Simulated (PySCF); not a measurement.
# Geometry relaxation, with input and output: CF2O (charge +1) (part 1 of 2)

- system: CF2O, charge +1, multiplicity 2
- method: B3LYP/6-31G*, UKS (PySCF 2.14.0)

The atoms were displaced at random from an optimised geometry. The geometry is that of the parent species in another charge or spin state. Figures and captions count atoms from 1; the log counts them from 0 in places.

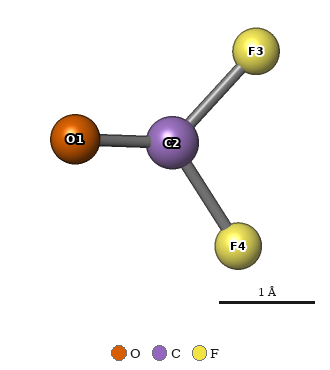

Fig. 1: The starting structure (ball-and-stick view, seen at a tilt; atoms are numbered from 1 in the order of the input). Bond lengths as drawn: C–F 1.32 to 1.33 Å and C–O 1.12 Å.

### Input (job.py)
```python
import numpy
from pyscf import gto, dft, symm
from pyscf.hessian import thermo
from pyscf.geomopt.geometric_solver import kernel as optimise

mol = gto.Mole()
mol.atom = [
    ('O', (-1.227064, -0.161387, 0.117610)),
    ('C', (-0.116175, -0.027643, 0.044311)),
    ('F', (0.877221, -0.835644, 0.383439)),
    ('F', (0.528391, 0.956646, -0.571881)),
]
mol.basis = '6-31g*'
mol.spin = 1
mol.verbose = 3
mol.max_memory = 1860
mol.charge = 1
mol.build()

myscf = dft.UKS(mol, xc='b3lyp')
myscf.conv_tol = 1e-10
myscf.grids.level = 4
myscf = myscf.newton()
converged, mol_eq = optimise(myscf, maxsteps=80)
print('converged:', converged)
print(mol_eq.tostring())

myscf.reset(mol_eq)
mol = mol_eq
myscf.kernel()
e_tot = myscf.e_tot
print('E(%s) = %.9f' % ('B3LYP', e_tot))
hess = myscf.Hessian().kernel()
modes = thermo.harmonic_analysis(mol, hess)
print('frequencies (1/cm)', numpy.round(modes['freq_wavenumber'], 1))
symm.geom.TOLERANCE = 1e-3  # for the symmetry number
th = thermo.thermo(myscf, modes['freq_au'], 298.15, 101325)
thermo.dump_thermo(mol, th)
```

Launched with:
```bash
OMP_NUM_THREADS=1 python job.py
```

### Output
```
#|     Arguments passed to driver run_optimizer():      |#
customengine              <pyscf.geomopt.geometric_solver.PySCFEngine object>
maxiter                   80
----------------------------------------------------------
Custom engine selected.
Bonds will be generated from interatomic distances less than 1.20 times sum of covalent radii
12 internal coordinates being used (instead of 12 Cartesians)
Internal coordinate system (atoms numbered from 1):
Distance 1-2
Distance 2-3
Distance 2-4
Angle 1-2-4
Angle 3-2-4
Out-of-Plane 2-1-3-4
Translation-X 1-4
Translation-Y 1-4
Translation-Z 1-4
Rotation-A 1-4
Rotation-B 1-4
Rotation-C 1-4
<class 'geometric.internal.Distance'> : 3
<class 'geometric.internal.Angle'> : 2
<class 'geometric.internal.OutOfPlane'> : 1
<class 'geometric.internal.TranslationX'> : 1
<class 'geometric.internal.TranslationY'> : 1
<class 'geometric.internal.TranslationZ'> : 1
<class 'geometric.internal.RotationA'> : 1
<class 'geometric.internal.RotationB'> : 1
<class 'geometric.internal.RotationC'> : 1
> ===== Optimization Info: ====
> Job type: Energy minimization
> Maximum number of optimization cycles: 80
> Initial / maximum trust radius (Angstrom): 0.100 / 0.300
> Convergence Criteria:
> Will converge when all 5 criteria are reached:
>  |Delta-E| < 1.00e-06
>  RMS-Grad  < 3.00e-04
>  Max-Grad  < 4.50e-04
>  RMS-Disp  < 1.20e-03
>  Max-Disp  < 1.80e-03
> === End Optimization Info ===

Geometry optimization cycle 1
Cartesian coordinates (Angstrom)
 Atom        New coordinates             dX        dY        dZ
   O  -1.227064  -0.161387   0.117610    0.000000  0.000000  0.000000
   C  -0.116175  -0.027643   0.044311    0.000000  0.000000  0.000000
   F   0.877221  -0.835644   0.383439    0.000000  0.000000  0.000000
   F   0.528391   0.956646  -0.571881    0.000000 -0.000000  0.000000

WARN: Mole.unit (angstrom) is changed to Bohr

WARN: HOMO -0.441092436336875 >= LUMO -0.441092436336874

converged SCF energy = -312.491930152748  <S^2> = 0.75645942  2S+1 = 2.006449
--------------- SecondOrderUKS_Scanner gradients ---------------
         x                y                z
0 O     0.2121704565     0.0249003607    -0.0203253313
1 C    -0.3086688025    -0.0292889205     0.0423906166
2 F     0.0504274402     0.0030075624    -0.0117068570
3 F     0.0460619014     0.0013966620    -0.0103498552
----------------------------------------------
cycle 1: E = -312.491930153  dE = -312.492  norm(grad) = 0.385876
Step    0 : Gradient = 1.929e-01/3.129e-01 (rms/max) Energy = -312.4919301527
Hessian Eigenvalues: 4.50000e-02 5.00000e-02 5.00000e-02 ... 5.99447e-01 6.07863e-01 1.56866e+00

Geometry optimization cycle 2
Cartesian coordinates (Angstrom)
 Atom        New coordinates             dX        dY        dZ
   O  -1.191326  -0.212218   0.153124    0.035738 -0.050831  0.035514
   C  -0.034899   0.007244  -0.006754    0.081276  0.034887 -0.051065
   F   0.786010  -0.901863   0.432093   -0.091211 -0.066219  0.048654
   F   0.502690   1.038631  -0.605082   -0.025701  0.081985 -0.033201
converged SCF energy = -312.527709867832  <S^2> = 0.7547135  2S+1 = 2.004708
--------------- SecondOrderUKS_Scanner gradients ---------------
         x                y                z
0 O     0.0992669482     0.0078766731    -0.0096428728
1 C    -0.1482288556    -0.0235917287     0.0247119683
2 F     0.0181989820    -0.0209768877     0.0084931930
3 F     0.0307565643     0.0367001600    -0.0235791036
----------------------------------------------
cycle 2: E = -312.527709868  dE = -0.0357797  norm(grad) = 0.191938
Step    1 : Displace = 9.888e-02/1.228e-01 (rms/max) Trust = 1.000e-01 (=) Grad = 9.597e-02/1.521e-01 (rms/max) E (change) = -312.5277098678 (-3.578e-02) Quality = 1.061
Hessian Eigenvalues: 4.54493e-02 5.00000e-02 5.00000e-02 ... 5.44596e-01 6.19366e-01 1.09881e+00

Geometry optimization cycle 3
Cartesian coordinates (Angstrom)
 Atom        New coordinates             dX        dY        dZ
   O  -1.222500  -0.152477   0.152949   -0.031174  0.059742 -0.000175
   C   0.017623  -0.040336  -0.058180    0.052522 -0.047579 -0.051426
   F   0.813072  -0.876362   0.440377    0.027062  0.025500  0.008284
   F   0.454592   1.000595  -0.560703   -0.048098 -0.038037  0.044379
converged SCF energy = -312.538549859381  <S^2> = 0.75430957  2S+1 = 2.0043049
--------------- SecondOrderUKS_Scanner gradients ---------------
         x                y                z
0 O     0.0130299864     0.0075041042     0.0055934222
1 C    -0.0063498898     0.0032196659    -0.0330673954
2 F     0.0017212649     0.0065491068     0.0076775999
3 F    -0.0084057662    -0.0172865268     0.0197833092
----------------------------------------------
cycle 3: E = -312.538549859  dE = -0.01084  norm(grad) = 0.0476149
Step    2 : Displace = 6.958e-02/8.766e-02 (rms/max) Trust = 1.414e-01 (+) Grad = 2.381e-02/3.383e-02 (rms/max) E (change) = -312.5385498594 (-1.084e-02) Quality = 0.772
Hessian Eigenvalues: 4.99996e-02 5.00000e-02 5.00000e-02 ... 5.35789e-01 6.68826e-01 1.01949e+00

Geometry optimization cycle 4
Cartesian coordinates (Angstrom)
 Atom        New coordinates             dX        dY        dZ
   O  -1.148200  -0.269236   0.060218    0.074300 -0.116760 -0.092730
   C   0.091872   0.149127   0.189124    0.074249  0.189463  0.247304
   F   0.686597  -0.912062   0.361778   -0.126474 -0.035700 -0.078599
   F   0.432873   0.963807  -0.635571   -0.021719 -0.036788 -0.074869
converged SCF energy = -312.480744945005  <S^2> = 0.75898011  2S+1 = 2.00896
--------------- SecondOrderUKS_Scanner gradients ---------------
         x                y                z
0 O     0.0193964690    -0.0385043149    -0.0378120209
1 C     0.1084280635     0.0843295639     0.0756826150
2 F    -0.0814753883     0.0333225080    -0.0485085834
3 F    -0.0463445275    -0.0791385401     0.0106382366
----------------------------------------------
cycle 4: E = -312.480744945  dE = 0.0578049  norm(grad) = 0.215662
Step    3 : Displace = 1.995e-01/3.194e-01 (rms/max) Trust = 2.000e-01 (+) Grad = 1.078e-01/1.568e-01 (rms/max) E (change) = -312.4807449450 (+5.780e-02) Quality = -5.887
Rejecting step - quality is lower than -1.0
Hessian Eigenvalues: 4.99996e-02 5.00000e-02 5.00000e-02 ... 5.35789e-01 6.68826e-01 1.01949e+00

Geometry optimization cycle 5
Cartesian coordinates (Angstrom)
 Atom        New coordinates             dX        dY        dZ
   O  -1.230082  -0.181549   0.091780   -0.081882  0.087688  0.031561
   C   0.045335   0.032893   0.080832   -0.046537 -0.116234 -0.108292
   F   0.804321  -0.896607   0.399305    0.117723  0.015456  0.037527
   F   0.443370   0.976871  -0.596988    0.010497  0.013064  0.038583
converged SCF energy = -312.532898462837  <S^2> = 0.75469614  2S+1 = 2.0046906
--------------- SecondOrderUKS_Scanner gradients ---------------
         x                y                z
0 O    -0.0114836214    -0.0076977363    -0.0167844112
1 C     0.0431982256     0.0398335023     0.0333065197
2 F    -0.0140033258     0.0047515519    -0.0205053444
3 F    -0.0177318579    -0.0368650596     0.0039827889
----------------------------------------------
cycle 5: E = -312.532898463  dE = -0.0521535  norm(grad) = 0.0858104
Step    4 : Displace = 9.199e-02/1.592e-01 (rms/max) Trust = 9.976e-02 (x) Grad = 4.291e-02/6.754e-02 (rms/max) E (change) = -312.5328984628 (+5.651e-03) Quality = -0.680
Hessian Eigenvalues: 5.00000e-02 5.00000e-02 5.00000e-02 ... 5.32723e-01 6.14979e-01 9.80219e-01

Geometry optimization cycle 6
Cartesian coordinates (Angstrom)
 Atom        New coordinates             dX        dY        dZ
   O  -1.244284  -0.154528   0.114757   -0.014203  0.027021  0.022977
   C   0.022325  -0.018090   0.024368   -0.023010 -0.050983 -0.056463
   F   0.832780  -0.890350   0.419774    0.028460  0.006256  0.020470
   F   0.452247   0.994499  -0.583973    0.008877  0.017628  0.013015
converged SCF energy = -312.540295225984  <S^2> = 0.754419  2S+1 = 2.0044141
--------------- SecondOrderUKS_Scanner gradients ---------------
         x                y                z
0 O    -0.0071832023     0.0024841831    -0.0062006959
1 C     0.0001061906     0.0019919079     0.0146284960
2 F     0.0073837303    -0.0018718025    -0.0046358955
3 F    -0.0003127976    -0.0026119623    -0.0037728476
----------------------------------------------
cycle 6: E = -312.540295226  dE = -0.00739676  norm(grad) = 0.0203681
Step    5 : Displace = 4.879e-02/7.950e-02 (rms/max) Trust = 4.600e-02 (-) Grad = 1.018e-02/1.476e-02 (rms/max) E (change) = -312.5402952260 (-7.397e-03) Quality = 0.817
Hessian Eigenvalues: 4.99999e-02 5.00000e-02 5.00000e-02 ... 5.91279e-01 6.52781e-01 9.88289e-01

Geometry optimization cycle 7
Cartesian coordinates (Angstrom)
 Atom        New coordinates             dX        dY        dZ
   O  -1.221226  -0.181315   0.144388    0.023058 -0.026787  0.029631
   C   0.024060  -0.012434  -0.017431    0.001734  0.005656 -0.041799
   F   0.793575  -0.890711   0.432431   -0.039206 -0.000361  0.012657
   F   0.466792   1.016562  -0.585305    0.014545  0.022064 -0.001332
converged SCF energy = -312.540977482984  <S^2> = 0.75433158  2S+1 = 2.0043269
--------------- SecondOrderUKS_Scanner gradients ---------------
         x                y                z
0 O     0.0066314574    -0.0020530151     0.0021260075
1 C    -0.0015670017    -0.0043036300    -0.0017037243
2 F    -0.0065404966     0.0023826272     0.0003811534
3 F     0.0014692740     0.0039774734    -0.0008048219
----------------------------------------------
cycle 7: E = -312.540977483  dE = -0.000682257  norm(grad) = 0.0119924
Step    6 : Displace = 3.966e-02/4.535e-02 (rms/max) Trust = 6.505e-02 (+) Grad = 5.996e-03/7.260e-03 (rms/max) E (change) = -312.5409774830 (-6.823e-04) Quality = 0.544
Hessian Eigenvalues: 4.99999e-02 5.00000e-02 5.00000e-02 ... 6.01850e-01 7.35840e-01 1.00307e+00

Geometry optimization cycle 8
Cartesian coordinates (Angstrom)
 Atom        New coordinates             dX        dY        dZ
   O  -1.230863  -0.169282   0.133613   -0.009637  0.012033 -0.010776
   C   0.023931  -0.015522  -0.004596   -0.000129 -0.003088  0.012835
   F   0.810230  -0.890594   0.428448    0.016656  0.000117 -0.003984
   F   0.460124   1.007357  -0.583343   -0.006669 -0.009205  0.001962
converged SCF energy = -312.54121221168  <S^2> = 0.7543447  2S+1 = 2.00434
--------------- SecondOrderUKS_Scanner gradients ---------------
         x                y                z
0 O     0.0003209591     0.0001448746    -0.0006060082
1 C     0.0000584872     0.0005434559     0.0012663270
2 F     0.0000359448    -0.0000730349    -0.0004857317
3 F    -0.0004221534    -0.0006126843    -0.0001727949
```

Timing: the PySCF run behind this (4 atoms in its input) needed 4.3 min of wall time on one thread of Arm Neoverse V1. The host was shared, so the time is rough.
